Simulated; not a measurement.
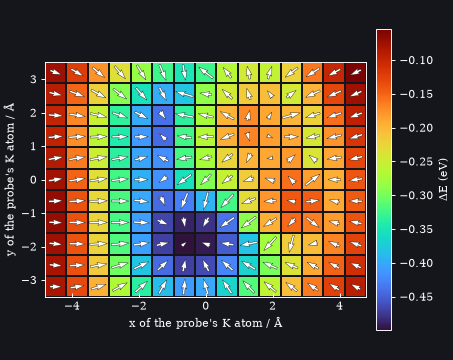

Energy landscape of C₂H₆O₂Si (SMILES C[SiH2]C(=O)O) with the probe K+. 
- The probe is moved over a plane parallel to the molecule's main plane, 3.50 Å above it.
- The first coordinate is: x of the probe's K atom; the second: y of the probe's K atom.
- Nothing is relaxed (molecule and probe rigid).
- The scan uses a 15 × 11 grid.
- Points are written as (first, second).
- Energies are in eV, from molecule and probe far apart, each relaxed in its own basis (no counterpoise correction).
- Energies and slopes of some neighbouring points disagree (a jump in structure or state, or too coarse a mesh).
- These are results of RKS CAM-B3LYP-D4/def2-SVP, not measurements.

The picture shows one coloured cell a grid point, arrows along the force (downhill), their lengths compressed. 

Summarise what can be read from the map.

Answer. The lowest grid point is at (−0.64 Å, −1.92 Å) [nearest 1 O at 3.56 Å], −0.499 eV from molecule and probe far apart, each relaxed in its own basis (no counterpoise correction). The highest grid point, (4.48 Å, 3.20 Å), lies 0.445 eV above the lowest.

The input of one point:

```yaml
crystal:
  periodic: [false, false, false]
  atoms:
    - { symbol: C, position_ang: [2.33154, -0.277806, 0.003253] }
    - { symbol: Si, position_ang: [0.928233, 0.951657, -0.00396] }
    - { symbol: C, position_ang: [-0.702826, -0.071939, -0.00041] }
    - { symbol: O, position_ang: [-0.736773, -1.275417, -0.001996] }
    - { symbol: O, position_ang: [-1.820174, 0.673505, 0.003113] }
    - { symbol: H, position_ang: [2.266991, -0.929496, -0.880253] }
    - { symbol: H, position_ang: [2.267528, -0.918803, 0.894657] }
    - { symbol: H, position_ang: [3.311521, 0.22156, 6.7e-05] }
    - { symbol: H, position_ang: [0.923067, 1.8252, 1.200734] }
    - { symbol: H, position_ang: [0.924, 1.811486, -1.218533] }
    - { symbol: H, position_ang: [-2.57518, 0.056685, 0.003093] }
    - { symbol: K, position_ang: [-0.64, -1.92, 3.5] }
total_charge: 1
basis:
  gaussian: { orbitals: def2-SVP }
hamiltonian:
  xc: { name: CAM-B3LYP }
  dispersion: d4
output:
  forces: true
```

Each point was launched as `dft run input.yaml --threads 1 --pin off --max-ram 2560MiB --backend cpu --events-out ev --progress --plain --runs-dir out`. The whole map (165 points run) took 28 min on 1 thread of Arm Neoverse V2 (shared host).
